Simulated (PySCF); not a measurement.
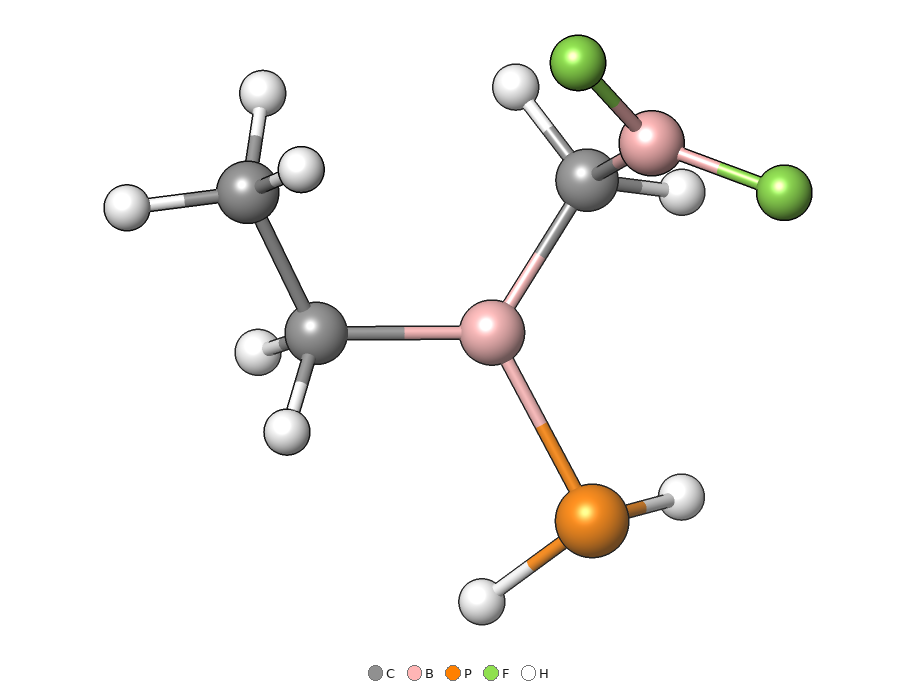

Computed geometry: GFN2-xTB optimisation. No frequency run is at hand to confirm it as a minimum. Properties computed with ωB97X-D/def2-SVPD, gas phase (PySCF 2.14.0). Excitations: vertical, linear response.

**Estimate the HOMO–LUMO gap.**

9.58 eV.

**What is the HOMO energy (Kohn–Sham orbital)?**

−9.19 eV.

**What is the brightest of the 8 lowest singlets?**

7.83 eV.

**What is the dipole moment?**

2.55 D.

The geometry is semi-empirical. Around B, P such bond lengths and angles can be off by a tenth of an ångström or more and by several degrees, and values that hang on the shape move with them.

The TDDFT wB97X-D/def2-SVPD run behind this (17 atoms in its input) needed 2.3 min of wall time on one thread of Intel Xeon at 2.5 GHz, with a peak memory of 1.1 GiB. The host was shared, so the time is rough.
